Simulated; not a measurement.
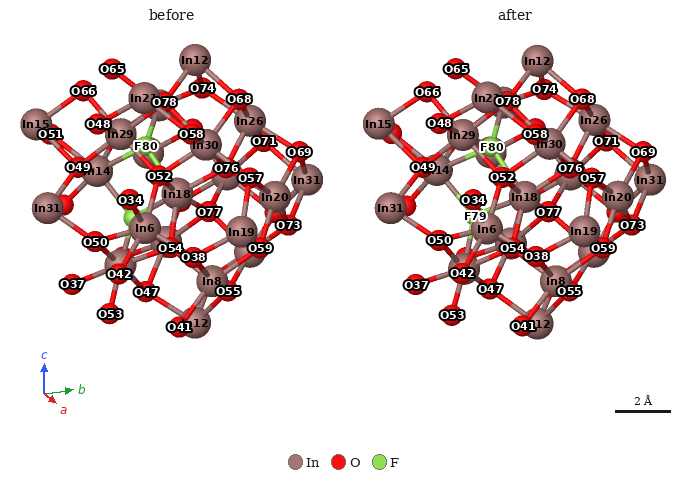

The structure of a defect cell of composition In32O46F2 before (left) and after (right) a relaxation, at one scale.

A ball-and-stick model of the atoms within 5.8 Å of the atom that moves most (axes of the cell of the calculation (origin shifted)), seen slightly off an axis.

These are results of DFT, PBEsol, PAW, plane waves, not measurements. Set-up: plane-wave cutoff 420 eV; k-point mesh 1 × 1 × 1; mesh shifted by (0.25, 0.25, 0.25); no spin polarisation; atoms relaxed in a fixed cell; force threshold 0.03 eV/Å; at most 80 steps.

Summarise the run.

The energy falls by 1.862 eV per cell of the calculation in 4 geometry steps. Largest force component: 2.1 eV/Å at the start, 0.025 eV/Å at the end. An In atom moves most: 0.21 Å roughly along [1 1 −1]. By element the largest moves are In 0.21 Å, O 0.13 Å, F 0.12 Å. The lattice vectors keep their values. Near-neighbour distances that change, for instance: F–In 2.143 → 2.420 Å, F–In 2.229 → 2.404 Å, F–In 2.179 → 2.351 Å, F–In 2.228 → 2.375 Å. Among the angles between lasting bonds that change: In–O–In 100.3° → 111.7°, In–O–In 100.4° → 110.0°, In–F–In 100.2° → 109.8°. The run took 4.4 s on 1 × NVIDIA GB200 with 8 threads of Arm Neoverse-V2, peak memory 1.9 GiB.
